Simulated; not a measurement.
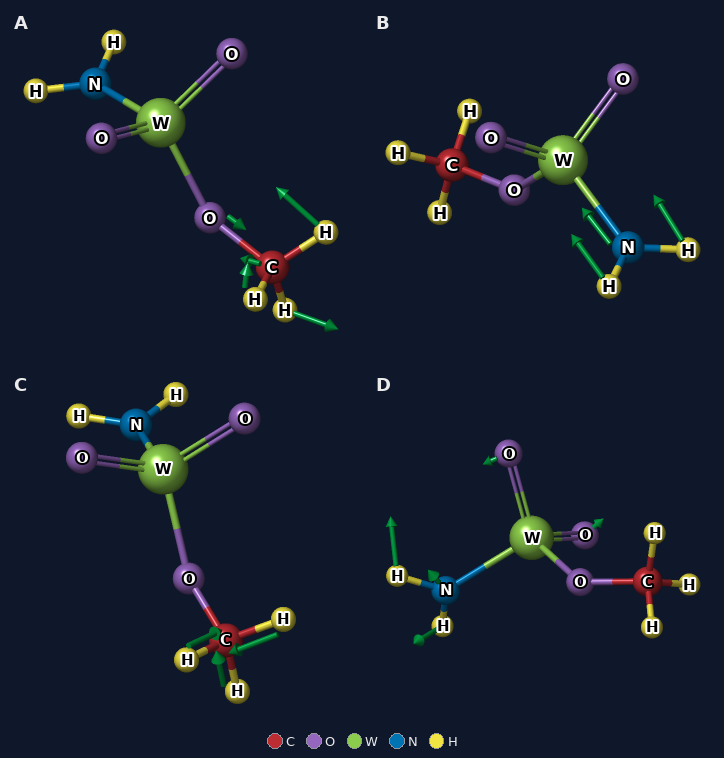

4 normal modes of one molecule or complex, as arrows. Charge 0, singlet. Harmonic vibrations computed with RKS PBE0-D4/def2-TZVP, core potentials on W at a stationary point of the same level.

### Match the panels to the wavenumbers 213 cm⁻¹, 715 cm⁻¹, 1164 cm⁻¹, 3033 cm⁻¹.

A: 1164 cm⁻¹
B: 715 cm⁻¹
C: 3033 cm⁻¹, in-phase stretching of 3 C–H bonds
D: 213 cm⁻¹

Timing: a run of the PBE0-D4/def2-TZVP vibrational analysis behind this (11 atoms in its input) needed 2.1 min on 4 threads of Intel Xeon 6975P-C. The host was shared, so the time is rough. The program was a development build.
